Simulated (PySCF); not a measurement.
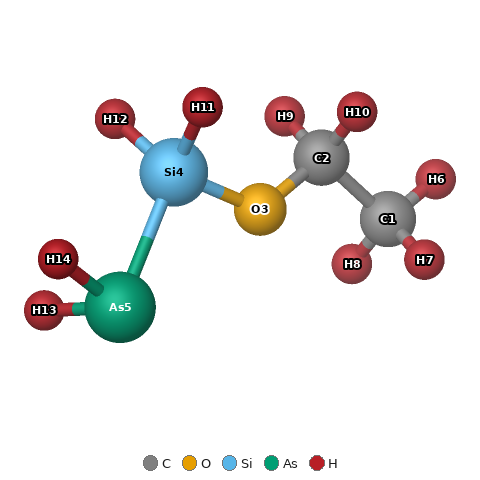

The molecule: C₂H₉AsOSi, SMILES CCO[SiH2][AsH2].

Kohn-Sham orbital energies near the frontier, PBE0/def2-SVPD with PySCF 2.14.0, at a GFN2-xTB geometry (no frequency check), isolated molecule; empty levels in grey, levels within 0.03 eV side by side.

Where do the frontier orbitals lie?

HOMO at −7.55 eV, LUMO at −0.01 eV, 7.54 eV apart.

On which atoms do HOMO and LUMO mostly sit?

HOMO: As5 62 %, Si4 17 %, H13/H14 6 % each. LUMO: Si4 31 %, As5 27 %, H12/H11 10 % each (Löwdin shares).

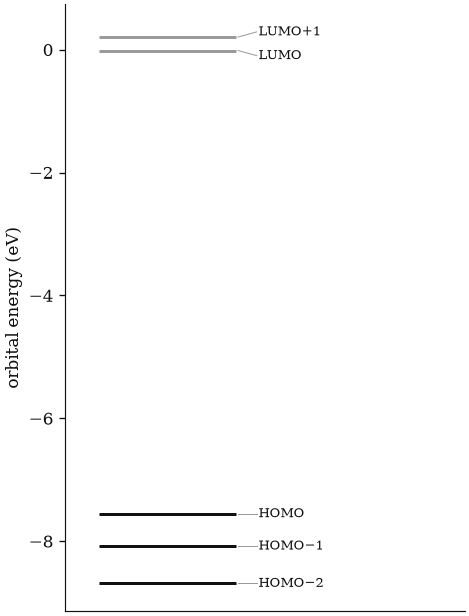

Known limits of this run: the tight-binding geometry is rougher than a DFT one and adds to the error; one conformer of a flexible molecule; empty levels above zero depend strongly on the basis.

Run time: the TDDFT PBE0/def2-SVPD run behind this (14 atoms in its input) took 17 s on one thread of AMD EPYC 9R14, with a peak memory of 0.79 GiB. The host was shared, so the time is rough.
